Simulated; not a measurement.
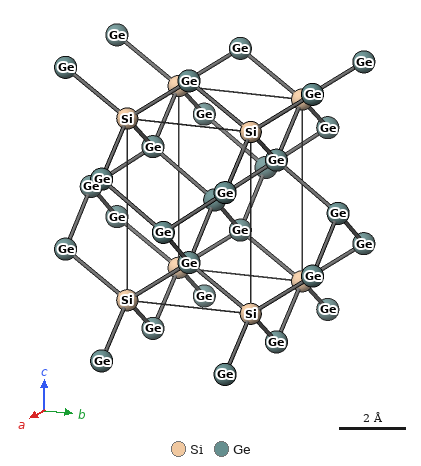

This ball-and-stick model is shown slightly off an axis. The conventional unit cell is outlined; an atom on or near a face, edge or corner is repeated at each equivalent position. Bonds that leave the box are completed with the atoms at their other ends.

SiGe3, space group P-4m2 (No. 115), a = 4.074 Å, b = 4.074 Å, c = 5.741 Å, α = 90.00°, β = 90.00°, γ = 90.00°. The structure comes from a structure type filled with these elements by a generator (whether the compound takes this form wasn't checked). The cell was then strained or its atoms displaced on purpose. It was run through an electronic-structure code as a DFT input.

This one geometry was computed with an electronic-structure code (DFT, plane waves, PAW) at three levels of theory: r2SCAN, PBE and HSE06. It was relaxed with r2SCAN and then strained.

> Which level gives the highest pressure at this volume, and what does that say about its equilibrium volume?

Highest: PBE (-2.5 GPa), which points to the largest equilibrium volume. Lowest, with the smallest volume: r2SCAN (-5.1 GPa) and HSE06 (-4.9 GPa). Levels within 0.5 GPa of each other can't be told apart.

> How does the band gap change with the level of theory?

PBE: a gap of 0.06 eV, direct; r2SCAN: a gap of 0.32 eV, indirect; HSE06: a gap of 0.66 eV, indirect.

> Collect the results in a table.

| level | cutoff (eV) | k-mesh of the run's cell | gap (eV) | pressure (GPa) |
| --- | --- | --- | --- | --- |
| r2SCAN | 500 | 6×6×6 | 0.32 | -5.1 |
| PBE | 420 | 6×6×6 | 0.06 | -2.5 |
| HSE06 | 420 | 4×4×4 | 0.66 | -4.9 |

Gaps are taken on the k-mesh, the band path or extra points of each run.

Wall times with 4 atoms in the input: PBE single point, 3.7 s; r2SCAN single point, 7.6 s; HSE06 single point, 64 s. They ran on 4 threads (processor not recorded). Each time covers all that its run computed. The program was a development build.
